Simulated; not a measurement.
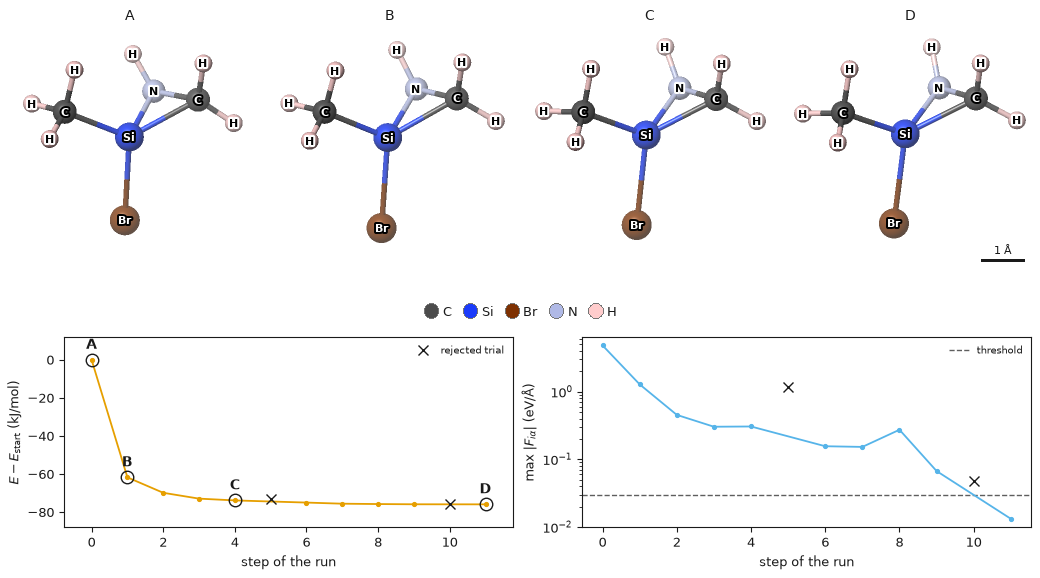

Frames of a relaxation of C₂H₆BrNSi (coarse preliminary run), marked on the history of the run. Style: ball-and-stick. Shown at a tilt.

The start comes from a force field.

Method: RKS PBE-D4/def2-SVP. Set-up: force threshold 0.03 eV/Å; at most 200 steps.

Describe the path.

The energy falls by 75.9 kJ/mol in 9 accepted moves (11 points after the start). Largest force component: 4.8 eV/Å at the start, 0.013 eV/Å at the end. The line search rejected the trial steps at points 5, 10 of the run, counted from 0. An H atom moves most after the best rigid fit: 0.69 Å. Largest moves by element: H 0.69 Å, Br 0.27 Å, Si 0.24 Å, N 0.17 Å, C 0.13 Å. Near-neighbour distances that change, for instance: Br–Si 2.144 → 2.241 Å, C–H 1.021 → 1.109 Å, C–Si 1.787 → 1.873 Å, C–H 1.055 → 1.109 Å. Bond angles that change, for instance: Si–N–H 108.3° → 135.2°, C–Si–N 111.6° → 123.4°, Br–Si–N 107.6° → 116.3°. From step 0 to 1: the Br atom moves most (0.20 Å), energy −61.7 kJ/mol. From step 1 to 4: an H atom moves most (0.30 Å), energy −12.1 kJ/mol. From step 4 to 11: an H atom moves most (0.25 Å), energy −2.07 kJ/mol.

The run behind this (11 atoms in its input) took 22 s on 4 threads of Arm Neoverse V1. The command was `dft run in.yaml --threads 4 --pin off --events-out ev --progress --plain --max-ram 10444MiB`. The host was shared, and the program was a development build.
